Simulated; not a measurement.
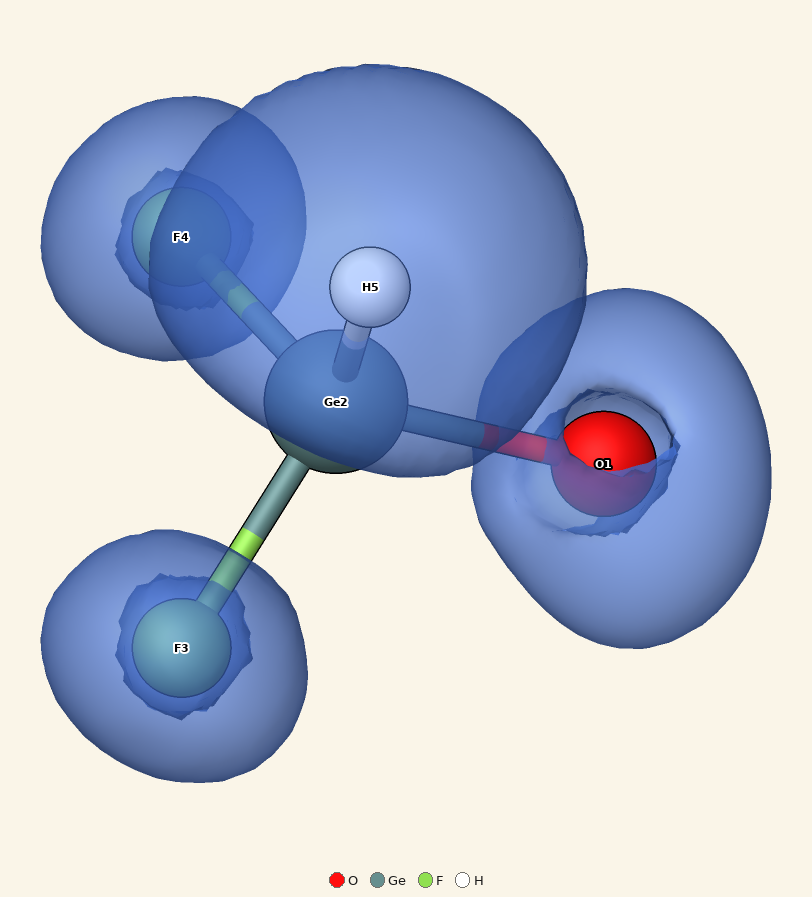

F2GeHO (SMILES [O][GeH]([F])[F]) (doublet). Isosurface of the electron localisation function at 0.75 (blue), seen at a tilt. Core shells and regions of very low density are left out.

Geometry: PBE0-D4/def2-TZVP.

Computed with UKS PBE0-D4/def2-TZVPP.

| atom | x (Å) | y (Å) | z (Å) |
| --- | --- | --- | --- |
| O | -0.2231 | -0.7185 | 1.5762 |
| Ge | 0.0856 | -0.0102 | -0.0231 |
| F | -0.6643 | 1.5276 | -0.1054 |
| F | -0.7317 | -0.9361 | -1.2098 |
| H | 1.5835 | 0.0636 | -0.2792 |

> Identify the bonds, lone pairs and shells in this picture.

The ELF exceeds this value in one region around a hydrogen nucleus, two regions wrapped around F (the valence shell of each) and one region wrapped around O (its valence shell).

Values along some short contacts:
Ge–F (1.71 Å): the ELF peaks at about 0.80 in the valence shell of F, 0.6 Å from its nucleus, and is about 0.20 at the midpoint. Ge–O (1.78 Å): the ELF peaks at about 0.90 in the valence shell of O, 0.6 Å from its nucleus, and is about 0.35 at the midpoint.

Cost: the PBE0-D4/def2-TZVPP single point behind this (5 atoms in its input) took 7 s of wall time on 4 threads of Intel Xeon Platinum 8488C. Command: `dft run in.yaml --threads 4 --pin off --events-out ev --progress --plain --max-ram 10444MiB`. The host was shared, and the program was a development build.
